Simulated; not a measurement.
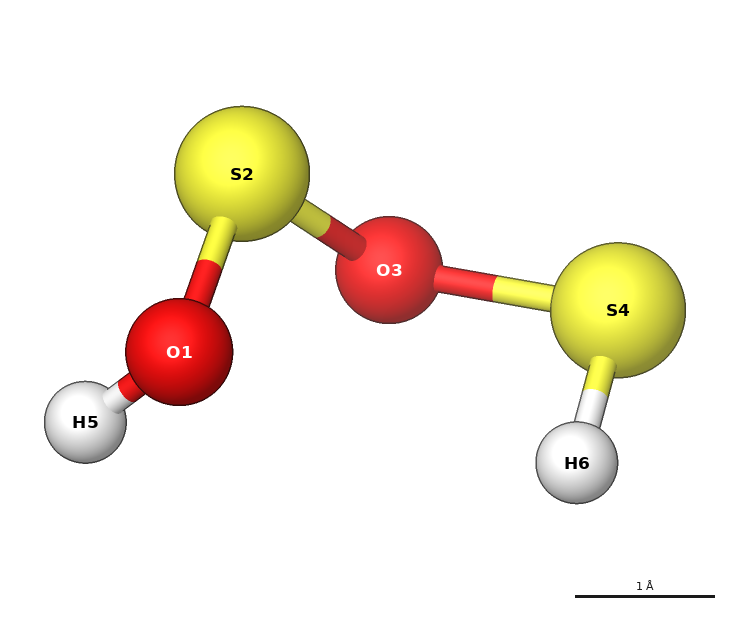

The view is orthographic, and the bar gives the scale. Computed geometry: PBE-D4/def2-SVP optimisation. No frequency run is at hand to confirm it as a minimum.

Write Cartesian coordinates in Å in the frame of the picture: x to the right, y up, z towards the viewer, origin at the mean of the atomic positions.

```xyz
6
H2O2S2
O   -1.22  -0.15   0.98
S   -0.77   1.14   0.00
O    0.29   0.45  -1.09
S    1.95   0.16  -0.56
H   -1.90  -0.65   0.48
H    1.65  -0.95   0.19
```

The calculation behind this (6 atoms in its input) took 21 s of wall time on 2 threads of Arm Neoverse N1. The host was shared, and the program was a development build.
